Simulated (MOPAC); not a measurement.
# [SiH3O4]− (SMILES [O-][Si](O)(O)O) at MNDOD

Wanted: a structure relaxation of [SiH3O4]−. 

The results are computed with MOPAC 23.2.5.

15 further runs of the same task are left out: 15 set aside as unsound or not needed.

### 1 The structure to begin with

The species is [SiH3O4]− (8 atoms), meant as a singlet with charge -1. As SMILES, `[O-][Si](O)(O)O`. All atoms were displaced at random from a relaxed shape. The run starts from this shape.

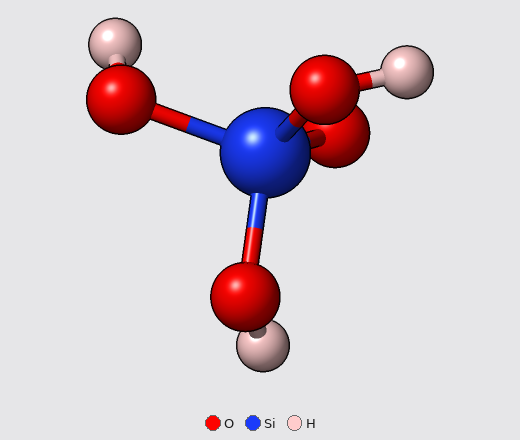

Viewed from a chosen angle; oxygen red, silicon blue, hydrogen pink.

### 2 A geometry optimisation at MNDOD

h3o4si.mop

```
MNDOD MULLIK CHARGE=-1 GNORM=0.01 BONDS DISP CYCLES=300 THREADS=1 AUX(PRECISION=6)
optimise of H3O4Si
[O-][Si](O)(O)O
O     -1.408988     0.183347     0.829469
Si    -0.089741     0.019905     0.025805
O      1.324286     0.128607     0.974391
O      0.180307     1.125178    -1.203356
O      0.113099    -1.460737    -0.735786
H      1.076045     0.541645     1.803039
H     -0.668734     1.522056    -1.398939
H     -0.536242    -2.062739    -0.348027
```

Started as:

```console
$ mopac h3o4si.mop
```

h3o4si.out:

```text
MOPAC v23.2.5
MNDOD CALCULATION RESULTS

 *  MNDOD      - The MNDOD Hamiltonian to be used
 *
 *
 *
 *                 CHARGE ON SYSTEM = -1
 *
 *
 *
 *  THREADS=1  - MULTI-THREADING NOT USED
 *  CYCLES=    - DO A MAXIMUM OF 300 STEPS
 *  GNORM      - EXIT WHEN GRADIENT NORM DROPS BELOW 0.010
 *  AUX        - OUTPUT AUXILIARY INFORMATION
 *  DISP       - PRINT DISPERSION AND HYDROGEN BOND ENERGIES
 *  BONDS      - FINAL BOND-ORDER MATRIX TO BE PRINTED
 *  MULLIK     - THE MULLIKEN ANALYSIS TO BE PERFORMED
MNDOD MULLIK CHARGE=-1 GNORM=0.01 BONDS DISP CYCLES=300 THREADS=1 AUX(PRECISION=6)
 optimise of H3O4Si
 [O-][Si](O)(O)O
   ATOM   CHEMICAL          X               Y               Z
  NUMBER   SYMBOL      (ANGSTROMS)     (ANGSTROMS)     (ANGSTROMS)

     1       O         -1.40898800  *   0.18334700  *   0.82946900  *
     2      Si         -0.08974100  *   0.01990500  *   0.02580500  *
     3       O          1.32428600  *   0.12860700  *   0.97439100  *
     4       O          0.18030700  *   1.12517800  *  -1.20335600  *
     5       O          0.11309900  *  -1.46073700  *  -0.73578600  *
     6       H          1.07604500  *   0.54164500  *   1.80303900  *
     7       H         -0.66873400  *   1.52205600  *  -1.39893900  *
     8       H         -0.53624200  *  -2.06273900  *  -0.34802700  *

          CARTESIAN COORDINATES

    NO.       ATOM           X           Y           Z

     1         O         -1.4090      0.1833      0.8295
     2        Si         -0.0897      0.0199      0.0258
     3         O          1.3243      0.1286      0.9744
     4         O          0.1803      1.1252     -1.2034
     5         O          0.1131     -1.4607     -0.7358
     6         H          1.0760      0.5416      1.8030
     7         H         -0.6687      1.5221     -1.3989
     8         H         -0.5362     -2.0627     -0.3480

           Empirical Formula: H3 O4 Si  =     8 atoms

      MOLECULAR POINT GROUP   :   C1

      RHF CALCULATION, NO. OF DOUBLY OCCUPIED LEVELS = 16

          Geometry optimization using EF

          DIAGONAL MATRIX USED AS START HESSIAN

 CYCLE:     1 TIME:   0.000 TIME LEFT:  2.00D  GRAD.:   140.842 HEAT: -293.0699
 CYCLE:     2 TIME:   0.000 TIME LEFT:  2.00D  GRAD.:   180.975 HEAT: -294.9065
 CYCLE:     3 TIME:   0.008 TIME LEFT:  2.00D  GRAD.:    86.919 HEAT: -301.6682
 CYCLE:     4 TIME:   0.000 TIME LEFT:  2.00D  GRAD.:    63.490 HEAT: -304.0538
 CYCLE:     5 TIME:   0.008 TIME LEFT:  2.00D  GRAD.:   100.378 HEAT: -304.4327
 CYCLE:     6 TIME:   0.000 TIME LEFT:  2.00D  GRAD.:    94.183 HEAT: -305.4571
 CYCLE:     7 TIME:   0.000 TIME LEFT:  2.00D  GRAD.:    40.042 HEAT: -307.1130
 CYCLE:     8 TIME:   0.008 TIME LEFT:  2.00D  GRAD.:    48.058 HEAT: -307.1908
 CYCLE:     9 TIME:   0.000 TIME LEFT:  2.00D  GRAD.:    32.315 HEAT: -307.6902
 CYCLE:    10 TIME:   0.000 TIME LEFT:  2.00D  GRAD.:    36.016 HEAT: -307.9103
 CYCLE:    11 TIME:   0.000 TIME LEFT:  2.00D  GRAD.:    13.033 HEAT: -308.3442
 CYCLE:    12 TIME:   0.008 TIME LEFT:  2.00D  GRAD.:    11.975 HEAT: -308.6132
 CYCLE:    13 TIME:   0.000 TIME LEFT:  2.00D  GRAD.:    11.797 HEAT: -308.7466
 CYCLE:    14 TIME:   0.000 TIME LEFT:  2.00D  GRAD.:     4.233 HEAT: -308.8066
 CYCLE:    15 TIME:   0.000 TIME LEFT:  2.00D  GRAD.:     3.237 HEAT: -308.8306
 CYCLE:    16 TIME:   0.008 TIME LEFT:  2.00D  GRAD.:     4.595 HEAT: -308.8570
 CYCLE:    17 TIME:   0.000 TIME LEFT:  2.00D  GRAD.:     3.747 HEAT: -308.8832
 CYCLE:    18 TIME:   0.000 TIME LEFT:  2.00D  GRAD.:     2.493 HEAT: -308.8957
 CYCLE:    19 TIME:   0.008 TIME LEFT:  2.00D  GRAD.:     2.440 HEAT: -308.9043
 CYCLE:    20 TIME:   0.000 TIME LEFT:  2.00D  GRAD.:     3.196 HEAT: -308.9160
 CYCLE:    21 TIME:   0.000 TIME LEFT:  2.00D  GRAD.:     3.355 HEAT: -308.9277
 CYCLE:    22 TIME:   0.000 TIME LEFT:  2.00D  GRAD.:     3.300 HEAT: -308.9466
 CYCLE:    23 TIME:   0.008 TIME LEFT:  2.00D  GRAD.:     3.666 HEAT: -308.9663
 CYCLE:    24 TIME:   0.000 TIME LEFT:  2.00D  GRAD.:    12.897 HEAT: -309.0231
 CYCLE:    25 TIME:   0.000 TIME LEFT:  2.00D  GRAD.:     9.372 HEAT: -309.0629
 CYCLE:    26 TIME:   0.008 TIME LEFT:  2.00D  GRAD.:     9.217 HEAT: -309.1068
 CYCLE:    27 TIME:   0.000 TIME LEFT:  2.00D  GRAD.:     8.903 HEAT: -309.1311
 CYCLE:    28 TIME:   0.000 TIME LEFT:  2.00D  GRAD.:     6.370 HEAT: -309.1511
 CYCLE:    29 TIME:   0.000 TIME LEFT:  2.00D  GRAD.:     2.538 HEAT: -309.1578
 CYCLE:    30 TIME:   0.008 TIME LEFT:  2.00D  GRAD.:     2.006 HEAT: -309.1655
 CYCLE:    31 TIME:   0.000 TIME LEFT:  2.00D  GRAD.:     3.136 HEAT: -309.1718
 CYCLE:    32 TIME:   0.000 TIME LEFT:  2.00D  GRAD.:     1.693 HEAT: -309.1739
 CYCLE:    33 TIME:   0.000 TIME LEFT:  2.00D  GRAD.:     0.792 HEAT: -309.1757
 CYCLE:    34 TIME:   0.008 TIME LEFT:  2.00D  GRAD.:     0.644 HEAT: -309.1765
 CYCLE:    35 TIME:   0.000 TIME LEFT:  2.00D  GRAD.:     0.452 HEAT: -309.1770
 CYCLE:    36 TIME:   0.000 TIME LEFT:  2.00D  GRAD.:     0.344 HEAT: -309.1772
 CYCLE:    37 TIME:   0.000 TIME LEFT:  2.00D  GRAD.:     0.337 HEAT: -309.1773
 CYCLE:    38 TIME:   0.008 TIME LEFT:  2.00D  GRAD.:     0.221 HEAT: -309.1774
 CYCLE:    39 TIME:   0.000 TIME LEFT:  2.00D  GRAD.:     0.282 HEAT: -309.1774
 CYCLE:    40 TIME:   0.000 TIME LEFT:  2.00D  GRAD.:     0.447 HEAT: -309.1776
 CYCLE:    41 TIME:   0.000 TIME LEFT:  2.00D  GRAD.:     0.599 HEAT: -309.1779
 CYCLE:    42 TIME:   0.008 TIME LEFT:  2.00D  GRAD.:     0.268 HEAT: -309.1781
 CYCLE:    43 TIME:   0.000 TIME LEFT:  2.00D  GRAD.:     0.223 HEAT: -309.1782
 CYCLE:    44 TIME:   0.000 TIME LEFT:  2.00D  GRAD.:     0.282 HEAT: -309.1783
 CYCLE:    45 TIME:   0.000 TIME LEFT:  2.00D  GRAD.:     0.396 HEAT: -309.1785
 CYCLE:    46 TIME:   0.008 TIME LEFT:  2.00D  GRAD.:     0.515 HEAT: -309.1790
 CYCLE:    47 TIME:   0.000 TIME LEFT:  2.00D  GRAD.:     0.327 HEAT: -309.1792
 CYCLE:    48 TIME:   0.000 TIME LEFT:  2.00D  GRAD.:     0.167 HEAT: -309.1792
 CYCLE:    49 TIME:   0.008 TIME LEFT:  2.00D  GRAD.:     0.026 HEAT: -309.1793
 CYCLE:    50 TIME:   0.000 TIME LEFT:  2.00D  GRAD.:     0.025 HEAT: -309.1793
 CYCLE:    51 TIME:   0.000 TIME LEFT:  2.00D  GRAD.:     0.024 HEAT: -309.1793
 CYCLE:    52 TIME:   0.000 TIME LEFT:  2.00D  GRAD.:     0.135 HEAT: -309.1793
 CYCLE:    53 TIME:   0.000 TIME LEFT:  2.00D  GRAD.:     0.072 HEAT: -309.1793
 CYCLE:    54 TIME:   0.008 TIME LEFT:  2.00D  GRAD.:     0.084 HEAT: -309.1793
 CYCLE:    55 TIME:   0.000 TIME LEFT:  2.00D  GRAD.:     0.040 HEAT: -309.1793
 CYCLE:    56 TIME:   0.000 TIME LEFT:  2.00D  GRAD.:     0.019 HEAT: -309.1793
 CYCLE:    57 TIME:   0.000 TIME LEFT:  2.00D  GRAD.:     0.018 HEAT: -309.1793
 CYCLE:    58 TIME:   0.008 TIME LEFT:  2.00D  GRAD.:     0.017 HEAT: -309.1793
 CYCLE:    59 TIME:   0.000 TIME LEFT:  2.00D  GRAD.:     0.018 HEAT: -309.1793
 CYCLE:    60 TIME:   0.000 TIME LEFT:  2.00D  GRAD.:     0.018 HEAT: -309.1793
 CYCLE:    61 TIME:   0.000 TIME LEFT:  2.00D  GRAD.:     0.017 HEAT: -309.1793
 CYCLE:    62 TIME:   0.008 TIME LEFT:  2.00D  GRAD.:     0.018 HEAT: -309.1793
 CYCLE:    63 TIME:   0.000 TIME LEFT:  2.00D  GRAD.:     0.017 HEAT: -309.1793
 CYCLE:    64 TIME:   0.000 TIME LEFT:  2.00D  GRAD.:     0.017 HEAT: -309.1793
 CYCLE:    65 TIME:   0.008 TIME LEFT:  2.00D  GRAD.:     0.018 HEAT: -309.1793
 CYCLE:    66 TIME:   0.000 TIME LEFT:  2.00D  GRAD.:     0.018 HEAT: -309.1793
 CYCLE:    67 TIME:   0.000 TIME LEFT:  2.00D  GRAD.:     0.017 HEAT: -309.1793

 HEAT OF FORMATION IS ESSENTIALLY STATIONARY

 -------------------------------------------------------------------------------
 MNDOD MULLIK CHARGE=-1 GNORM=0.01 BONDS DISP CYCLES=300 THREADS=1 AUX(PRECISION=6)
 optimise of H3O4Si
 [O-][Si](O)(O)O

     GEOMETRY OPTIMISED USING EIGENVECTOR FOLLOWING (EF).
     SCF FIELD WAS ACHIEVED

                              MNDOD CALCULATION

          FINAL HEAT OF FORMATION =       -309.17934 KCAL/MOL =   -1293.60634 KJ/MOL

          TOTAL ENERGY            =     -32843.94827 KCAL/MOL = ELECTRONIC ENERGY + CORE-CORE REPULSION
          ENERGY OF ATOMS         =      32534.76893 KCAL/MOL
                              SUM =       -309.17934 KCAL/MOL
          DISPERSION ENERGY       =          0.00000 KCAL/MOL
                              SUM =       -309.17934 KCAL/MOL = FINAL HEAT OF FORMATION

          TOTAL ENERGY            =      -1424.22047 EV
          ELECTRONIC ENERGY       =      -3715.99744 EV
          CORE-CORE REPULSION     =       2291.77697 EV
          COSMO AREA              =        108.09 SQUARE ANGSTROMS
          COSMO VOLUME            =         93.86 CUBIC ANGSTROMS

          GRADIENT NORM           =          0.01746          =       0.00617 PER ATOM
          IONIZATION POTENTIAL    =          5.600237 EV
          HOMO LUMO ENERGIES (EV) =         -5.600  7.769
          NO. OF FILLED LEVELS    =         16
          MOLECULAR WEIGHT        =         95.1068         POINT GROUP:  C3

          MOLECULAR DIMENSIONS (Angstroms)

            Atom       Atom       Distance
            H     7    H     6     4.03520
            H     8    H     6     3.49242
            O     3    O     1     2.37693

          SCF CALCULATIONS        =         71

          WALL-CLOCK TIME         =      0.148 SECONDS
          COMPUTATION TIME        =      0.148 SECONDS

   ATOM   CHEMICAL          X               Y               Z
  NUMBER   SYMBOL      (ANGSTROMS)     (ANGSTROMS)     (ANGSTROMS)

     1       O         -1.50012317  *   0.20030478  *   0.87447055  *
     2      Si         -0.14983595  *   0.02165543  *   0.07955005  *
     3       O          1.34067674  *   0.09301692  *   1.01032983  *
     4       O          0.19181882  *   1.19079846  *  -1.18913042  *
     5       O          0.07126407  *  -1.49036237  *  -0.79101439  *
     6       H          1.39627381  *   0.68560108  *   1.74155905  *
     7       H         -0.52061194  *   1.52429839  *  -1.70880225  *
     8       H         -0.26875370  *  -2.28735474  *  -0.41951127  *

                             CARTESIAN COORDINATES

   1    O       -1.500123172     0.200304777     0.874470551
   2   Si       -0.149835946     0.021655432     0.079550047
   3    O        1.340676738     0.093016922     1.010329827
   4    O        0.191818815     1.190798464    -1.189130424
   5    O        0.071264069    -1.490362371    -0.791014388
   6    H        1.396273813     0.685601085     1.741559053
   7    H       -0.520611943     1.524298388    -1.708802251
   8    H       -0.268753696    -2.287354742    -0.419511268

           Empirical Formula: H3 O4 Si  =     8 atoms

      MOLECULAR POINT GROUP   :   C3

                  EIGENVALUES
 -35.03987 -35.03932 -34.29452 -31.09782 -14.74973 -13.15614 -13.15180 -10.20223
  -9.17786  -9.17661  -7.98271  -7.97793  -7.49274  -6.62427  -5.60041  -5.60024
   7.76901   9.30612   9.30833  10.33423  11.13295  11.13433  12.55927  19.22350
  19.22376  21.13789  21.13888  21.63050

              NET ATOMIC CHARGES AND DIPOLE CONTRIBUTIONS

  ATOM NO.   TYPE          CHARGE      No. of ELECS.   s-Pop       p-Pop       d-Pop
    1          O          -0.683521        6.6835     1.85613     4.82739
    2         Si           0.609759        3.3902     0.87150     1.73069     0.78805
    3          O          -0.492816        6.4928     1.77007     4.72274
    4          O          -0.492858        6.4929     1.77007     4.72279
    5          O          -0.492935        6.4929     1.77002     4.72292
    6          H           0.184133        0.8159     0.81587
    7          H           0.184103        0.8159     0.81590
    8          H           0.184135        0.8159     0.81587
 DIPOLE           X         Y         Z       TOTAL
 POINT-CHG.     1.129    -0.152    -0.667     1.320
 HYBRID        -0.147     0.018     0.084     0.170
 SUM            0.982    -0.134    -0.583     1.150

          ATOMIC ORBITAL ELECTRON POPULATIONS

     Atom    s        px        py        pz      x^2-y^2     xz        z^2       yz        xy
    1  O   1.85613   1.44171   1.74339   1.64230
    2 Si   0.87150   0.59261   0.56421   0.57386   0.15197   0.15233   0.16241   0.15085   0.17049
    3  O   1.77007   1.66693   1.62185   1.43397
    4  O   1.77007   1.48231   1.67378   1.56670
    5  O   1.77002   1.80617   1.24201   1.67474
    6  H   0.81587
    7  H   0.81590
    8  H   0.81587

          BONDING CONTRIBUTION OF EACH M.O.

  0.9792  0.9791  0.9359  0.7486  1.9578  1.8418  1.8417  0.9956  0.9315  0.9315
  0.4940  0.4939  0.5424  0.8055  0.6266  0.6265 -1.9993 -1.6992 -1.6996 -1.8765
 -1.8525 -1.8523 -1.7180 -0.5266 -0.5270 -0.6875 -0.6875 -0.6055

            (VALENCIES)   BOND ORDERS

     1  O     (1.932)     2 Si 1.791     3  O 0.047     5  O 0.047     4  O 0.047

     2 Si     (4.865)     1  O 1.791     3  O 0.997     4  O 0.997     5  O 0.997     6  H 0.027     7  H 0.027
                          8  H 0.027

     3  O     (2.012)     2 Si 0.997     6  H 0.928     1  O 0.047     5  O 0.015     4  O 0.015

     4  O     (2.012)     2 Si 0.997     7  H 0.928     1  O 0.047     5  O 0.015     3  O 0.015

     5  O     (2.012)     2 Si 0.997     8  H 0.928     1  O 0.047     4  O 0.015     3  O 0.015

     6  H     (0.966)     3  O 0.928     2 Si 0.027

     7  H     (0.966)     4  O 0.928     2 Si 0.027

     8  H     (0.966)     5  O 0.928     2 Si 0.027

           MULLIKEN POPULATION ANALYSIS

        MULLIKEN POPULATIONS AND CHARGES

      NO.  ATOM   POPULATION      CHARGE
        1    O     6.897083     -0.897083
        2   Si     2.630945      1.369055
        3    O     6.683621     -0.683621
        4    O     6.683656     -0.683656
        5    O     6.683763     -0.683763
        6    H     0.806976      0.193024
        7    H     0.807003      0.192997
        8    H     0.806954      0.193046

 *                    *
 * JOB ENDED NORMALLY *
 *                    *

 TOTAL JOB TIME:             0.16 SECONDS

 == MOPAC DONE ==
```

Wall time 0.18 s (1 thread of Arm Neoverse V1, shared host).

Step by step:

| step | energy from the first frame kept (eV) | largest force (eV/Å) |
| --- | --- | --- |
| 0 | 0.0000 | 3.4324 |
| 3 | -0.4763 | 1.2848 |
| 6 | -0.6090 | 1.2314 |
| 9 | -0.6435 | 1.3405 |
| 12 | -0.6798 | 0.3368 |
| 15 | -0.6846 | 0.1321 |
| 18 | -0.6866 | 0.0617 |
| 21 | -0.6885 | 0.0705 |
| 24 | -0.6935 | 0.2539 |
| 27 | -0.6973 | 0.1304 |
| 30 | -0.6982 | 0.0682 |
| 33 | -0.6984 | 0.0152 |
| 36 | -0.6985 | 0.0089 |
| 39 | -0.6985 | 0.0120 |
| 42 | -0.6985 | 0.0055 |
| 45 | -0.6986 | 0.0127 |
| 48 | -0.6986 | 0.0007 |
| 51 | -0.6986 | 0.0038 |
| 54 | -0.6986 | 0.0010 |
| 57 | -0.6986 | 0.0004 |
| 60 | -0.6986 | 0.0004 |
| 63 | -0.6986 | 0.0004 |
| 66 | -0.6986 | 0.0004 |

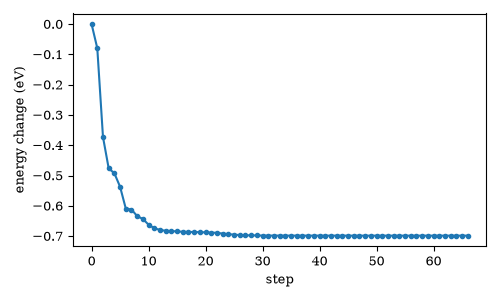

Energy along the run.

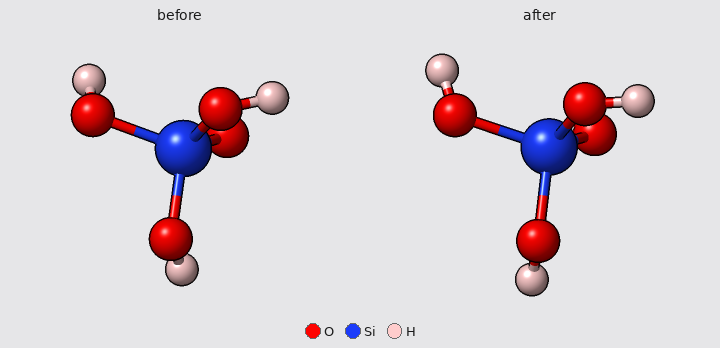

Before and after, at one scale.

After the run. Bond lengths: O1–Si2 1.577 Å, Si2–O3 1.759 Å, Si2–O4 1.759 Å, Si2–O5 1.759 Å, O3–H6 0.943 Å, O4–H7 0.943 Å, O5–H8 0.943 Å. Angles: O1–Si2–O3 117.0°, O1–Si2–O4 117.0°, O1–Si2–O5 117.0°, O3–Si2–O4 101.0°, O3–Si2–O5 101.0°, O4–Si2–O5 101.0°, Si2–O3–H6 119.1°, Si2–O4–H7 119.1°, Si2–O5–H8 119.1°.

### 3 What came out

Level: MNDOD.

| quantity | value |
| --- | --- |
| total energy at the end | -52.33914 Eh |
| HOMO energy | -5.60 eV |
| LUMO energy | 7.77 eV |
| HOMO–LUMO gap | 13.37 eV |
| heat of formation | -309.2 kcal/mol |

What this shows: At the final geometry: Bond lengths: O1–Si2 1.577 Å, Si2–O3 1.759 Å, Si2–O4 1.759 Å, Si2–O5 1.759 Å, O3–H6 0.943 Å, O4–H7 0.943 Å, O5–H8 0.943 Å. Angles: O1–Si2–O3 117.0°, O1–Si2–O4 117.0°, O1–Si2–O5 117.0°, O3–Si2–O4 101.0°, O3–Si2–O5 101.0°, O4–Si2–O5 101.0°, Si2–O3–H6 119.1°, Si2–O4–H7 119.1°, Si2–O5–H8 119.1°. The optimisation took 66 steps and changed the energy by -0.699 eV.
